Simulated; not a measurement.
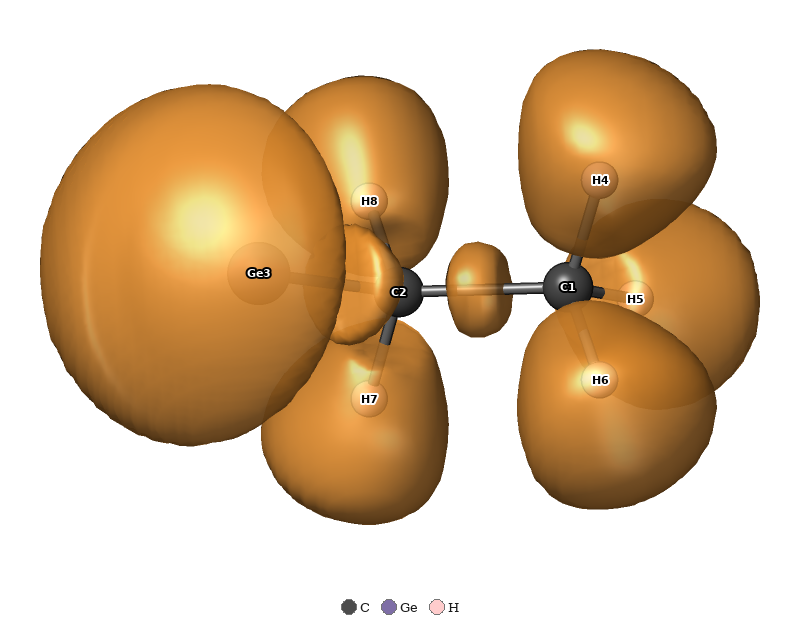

Figure. C$_{2}$H$_{5}$Ge (charge +1). Isosurface of the ELF at 0.8 (orange), seen from one side. Core shells and regions of very low density are left out.

Geometry: B3LYP-D3(BJ)/def2-SVP.

These are results of isolated molecule in a Gaussian basis; Kohn-Sham density functional theory, functional PBE0, not measurements.

```yaml
atoms:
  - { symbol: C, position_ang: [1.5038, -1.4559, -0.9729] }
  - { symbol: C, position_ang: [1.2088, 0.0499, -1.2075] }
  - { symbol: Ge, position_ang: [2.6052, 1.2784, -0.6988] }
  - { symbol: H, position_ang: [2.3741, -1.8006, -1.5500] }
  - { symbol: H, position_ang: [0.6337, -2.0422, -1.3024] }
  - { symbol: H, position_ang: [1.6733, -1.6824, 0.0899] }
  - { symbol: H, position_ang: [0.2985, 0.3777, -0.6567] }
  - { symbol: H, position_ang: [0.9921, 0.2609, -2.2789] }
```

**What do the ELF domains correspond to?**

At this value the surface marks out one region between bonded C–C atoms (shared pairs), five regions around hydrogen nuclei, one lobe of the valence shell of C pointing towards Ge (polar bonds) and one lobe on Ge, pointing away from the bonds (lone pairs).

Values along some short contacts:
C–C (1.55 Å): the ELF peaks at about 0.95 between the atoms, as expected for localised, covalent bonding. C–Ge (1.93 Å): the ELF peaks at about 0.90 between the atoms; localised, covalent bonding.

The run behind this (8 atoms in its input) took 3.9 s (wall time) on one thread of Intel Xeon 6975P-C (Granite Rapids). Launch command: `dft run input.yaml --threads 1 --pin off --max-ram 2610MiB --events-out events.jsonl --progress --plain --runs-dir runs`. The host was shared, so the time is rough. The program was a development build.
